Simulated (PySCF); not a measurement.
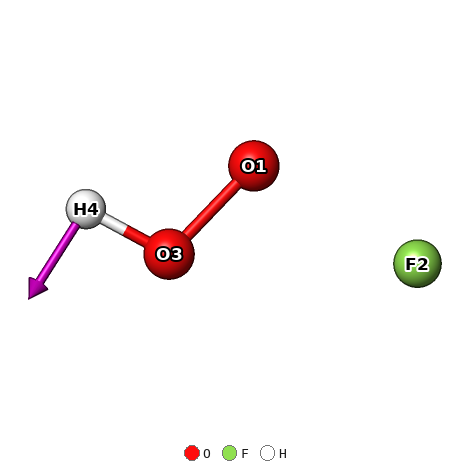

The arrows show one normal mode. The species is neutral and a spin triplet. Harmonic vibrations computed with UKS-based PBE0, O def2-TZVP, F def2-TZVP, H def2-TZVP; non-relativistic; density fitting (PySCF 2.14.0) at a stationary point of the same level.

> Describe the motion.

Mostly H–O–O bending.

> At what wavenumber does it lie?

1448 cm⁻¹, symmetry a' in Cs, infrared intensity 38 km/mol; it is mode 5 of 6 counted from the lowest.

The spin state was imposed, and no run here compares it with a lower spin, which may lie lower.

The PySCF run behind this (4 atoms in its input) took 38 s on 4 threads of Arm Neoverse V1. The host was shared, so the time is rough.
